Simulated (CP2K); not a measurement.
# C3H2O (propiolaldehyde) at PM3

What is the vertical singlet–triplet gap of C3H2O (propiolaldehyde) at PM3? 

The calculation is run with CP2K 2026.2.

5 further runs of the same task are left out: 2 that didn't finish, 3 set aside as unsound or not needed.

## Step 1: Starting point

C3H2O has 6 atoms, charge 0, and is taken as a singlet. SMILES: `C#CC=O`. The coordinates come from a PBE0-D4/def2-TZVP relaxation.

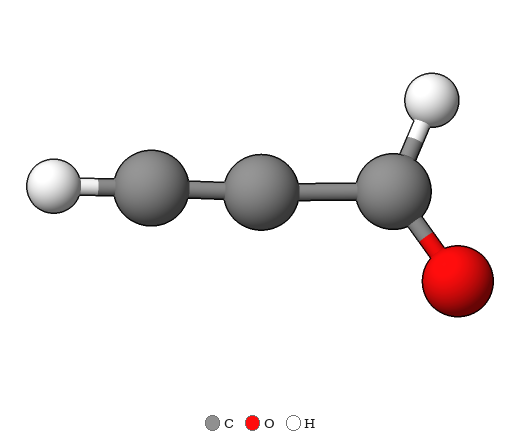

The structure, seen from a chosen angle (carbon grey, oxygen red, hydrogen white).

## Step 2: A single-point energy at PM3

Input file molecule.xyz:

```xyz
6

C     -0.362100     1.068300    -1.031800
C     -0.096200     0.205600    -0.238600
C      0.272800    -0.794900     0.734400
O     -0.319100    -1.829900     0.889400
H     -0.613300     1.822400    -1.741500
H      1.160000    -0.535700     1.342000
```

Input file run.inp:

```
&GLOBAL
 PROJECT_NAME run
 RUN_TYPE ENERGY
 PRINT_LEVEL MEDIUM
&END GLOBAL

&FORCE_EVAL
 METHOD QUICKSTEP
 &DFT
  &QS
   METHOD PM3
   EPS_DEFAULT 1.0E-10
   &SE
    &COULOMB
     CUTOFF [angstrom] 50
     RC_RANGE [angstrom] 0
    &END COULOMB
    &EXCHANGE
     CUTOFF [angstrom] 50
     RC_RANGE [angstrom] 0
    &END EXCHANGE
   &END SE
  &END QS
  &POISSON
   PERIODIC NONE
   POISSON_SOLVER ANALYTIC
  &END POISSON
  &SCF
   SCF_GUESS ATOMIC
   EPS_SCF 1.0E-07
   MAX_SCF 80
   ADDED_MOS 8
   &DIAGONALIZATION
    ALGORITHM STANDARD
   &END DIAGONALIZATION
   &MIXING
    METHOD DIRECT_P_MIXING
    ALPHA 0.4
   &END MIXING
  &END SCF
  &PRINT
   &MOMENTS
    PERIODIC F
    REFERENCE COM
    MAX_MOMENT 1
   &END MOMENTS
   &MO ON
    ENERGIES T
    OCCUPATION_NUMBERS T
    NDIGITS 6
    &EACH
     QS_SCF 0
    &END EACH
    ADD_LAST NUMERIC
   &END MO
   &HIRSHFELD OFF
   &END HIRSHFELD
  &END PRINT
 &END DFT
 &SUBSYS
  &CELL
   ABC 9.8 11.7 11.1
   PERIODIC NONE
  &END CELL
  &TOPOLOGY
   COORD_FILE_NAME molecule.xyz
   COORD_FILE_FORMAT XYZ
   &CENTER_COORDINATES
   &END CENTER_COORDINATES
  &END TOPOLOGY
 &END SUBSYS
&END FORCE_EVAL
```

The run is started by

```bash
OMP_NUM_THREADS=1 cp2k.psmp -i run.inp -o run.out
```

What it wrote, cut to the lines that bear on the results:

```text
CP2K| version string:                                       CP2K version 2026.2
[...]
 GLOBAL| Method name                                                        CP2K
[...]
 GLOBAL| Run type                                                         ENERGY
[...]
                             - Atoms:                                          6
[...]
                             - Spherical basis functions:                     18
[...]
 Number of electrons:                                                         20
[...]
     1 P_Mix/Diag. 0.40E+00    0.0     0.89061414       -19.4332158894 -1.94E+01
[...]
    22 DIIS/Diag.  0.69E-07    0.0     0.00000010       -24.9062098805 -9.24E-14
  *** SCF run converged in    22 steps ***
  Core-core repulsion energy [eV]:                           1020.75605971111554
  Core Hamiltonian energy [eV]:                             -1068.79720787720066
  Two-electron integral energy [eV]:                        -1259.38257860886574
  Electronic energy [eV]:                                   -1698.48849718163365
  Total energy [eV]:                                         -677.73243747051799
  Atomic reference energy [eV]:                               678.51150829892492
  Heat of formation [kcal/mol]:                                17.96580152634287
[...]
 SE_DIPOLE| Moment [Debye]         -1.04740580      -2.32613188       0.59558600
 SE_DIPOLE| Derivative [a.u.]       0.00000000       0.00000000       0.00000000
 ENERGY| Total FORCE_EVAL ( QS ) energy [hartree]            -24.906209880510193
[...]
```

Wall time 1.1 s (1 thread of Intel Xeon 6975P-C (Granite Rapids), shared host); peak memory 0.18 GiB.

## Step 3: The triplet

molecule.xyz is that of step 2.

Input file calc.inp:

```
&GLOBAL
   PROJECT calc
   RUN_TYPE ENERGY
   PRINT_LEVEL MEDIUM
&END GLOBAL
&FORCE_EVAL
   METHOD QUICKSTEP
   &DFT
      MULTIPLICITY 3
      UNRESTRICTED_KOHN_SHAM T
      &QS
         METHOD PM3
         EPS_DEFAULT 1.0E-10
         &SE
            &COULOMB
               CUTOFF [angstrom] 50
               RC_RANGE [angstrom] 0
            &END COULOMB
            &EXCHANGE
               CUTOFF [angstrom] 50
               RC_RANGE [angstrom] 0
            &END EXCHANGE
         &END SE
      &END QS
      &POISSON
         PERIODIC NONE
         POISSON_SOLVER ANALYTIC
      &END POISSON
      &SCF
         SCF_GUESS ATOMIC
         EPS_SCF 1.0E-07
         MAX_SCF 100
         ADDED_MOS 2
         &DIAGONALIZATION
            ALGORITHM STANDARD
         &END DIAGONALIZATION
         &MIXING
            METHOD DIRECT_P_MIXING
            ALPHA 0.4
         &END MIXING
      &END SCF
      &PRINT
         &MOMENTS
            PERIODIC F
            REFERENCE COM
            MAX_MOMENT 1
         &END MOMENTS
         &MO ON
            ENERGIES T
            OCCUPATION_NUMBERS T
            NDIGITS 6
            &EACH
               QS_SCF 0
            &END EACH
            ADD_LAST NUMERIC
         &END MO
         &HIRSHFELD OFF
         &END HIRSHFELD
      &END PRINT
   &END DFT
   &SUBSYS
      &CELL
         ABC 9.8 11.7 11.1
         PERIODIC NONE
      &END CELL
      &TOPOLOGY
         COORD_FILE_NAME molecule.xyz
         COORD_FILE_FORMAT XYZ
         &CENTER_COORDINATES
         &END CENTER_COORDINATES
      &END TOPOLOGY
   &END SUBSYS
&END FORCE_EVAL
```

The run is started by

```bash
OMP_NUM_THREADS=1 cp2k.psmp -i calc.inp > calc.out 2>&1
```

What it wrote, cut to the lines that bear on the results:

```text
CP2K| version string:                                       CP2K version 2026.2
[...]
 GLOBAL| Method name                                                        CP2K
[...]
 GLOBAL| Run type                                                         ENERGY
[...]
                             - Atoms:                                          6
[...]
                             - Spherical basis functions:                     18
[...]
 Number of electrons:                                                         11
[...]
     1 P_Mix/Diag. 0.40E+00    0.0     0.41000404       -19.4332158894 -1.94E+01
[...]
    34 DIIS/Diag.  0.14E-06    0.0     0.00000009       -24.8145092103 -1.95E-13
  *** SCF run converged in    34 steps ***
  Core-core repulsion energy [eV]:                           1020.75605971111554
  Core Hamiltonian energy [eV]:                             -1058.43433223018496
  Two-electron integral energy [eV]:                        -1275.11772562931355
  Electronic energy [eV]:                                   -1695.99319504484174
  Total energy [eV]:                                         -675.23713533372609
  Atomic reference energy [eV]:                               678.51150829892492
  Heat of formation [kcal/mol]:                                75.50884036599642
[...]
 SE_DIPOLE| Moment [Debye]         -0.77070672      -0.80594134      -0.15056185
 SE_DIPOLE| Derivative [a.u.]       0.00000000       0.00000000       0.00000000
 ENERGY| Total FORCE_EVAL ( QS ) energy [hartree]            -24.814509210307392
[...]
```

It took 1.1 s on 1 thread of Intel Xeon 6975P-C (Granite Rapids), shared host; peak memory 0.19 GiB.

## Step 4: Results

Level: PM3.

```
                                        quantity          value
                           singlet: total energy   -24.90621 Eh
                          singlet: dipole moment         2.62 D
                            singlet: HOMO energy      -11.09 eV
                            singlet: LUMO energy        0.06 eV
                          singlet: HOMO–LUMO gap       11.15 eV
                      singlet: heat of formation  18.0 kcal/mol
                           triplet: total energy   -24.81451 Eh
                          triplet: dipole moment         1.13 D
     triplet: HOMO energy (highest over α and β)       -8.19 eV
      triplet: LUMO energy (lowest over α and β)       -1.85 eV
                      triplet: heat of formation  75.5 kcal/mol
vertical energy of the triplet above the singlet       2.495 eV
```

At this shape the triplet lies 2.50 eV (241 kJ/mol) above the singlet.
